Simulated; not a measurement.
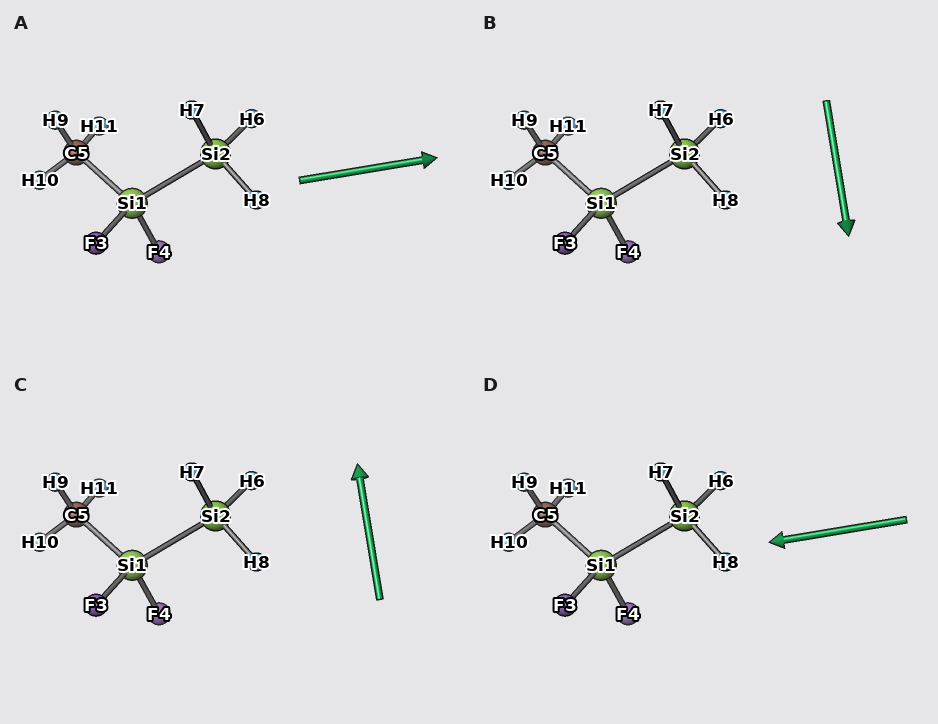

The same molecule four times, each with an arrow. The geometry was computed by an optimisation with PBE0-D4/def2-TZVP. Properties computed with RKS PBE0-D4/def2-TZVP.

> Which arrow points along the dipole moment, from the negative to the positive end?

C. The dipole moment is 2.02 D; it points from the side of F3, F4 to the side of H9, H11 (the outermost atoms at the two ends).

The PBE0-D4/def2-TZVP vibrational analysis behind this (11 atoms in its input) took 74 s on one NVIDIA H100 GPU, with 4 threads of AMD EPYC 7R13. The host and GPU were shared, so the time is rough. The program was a development build.
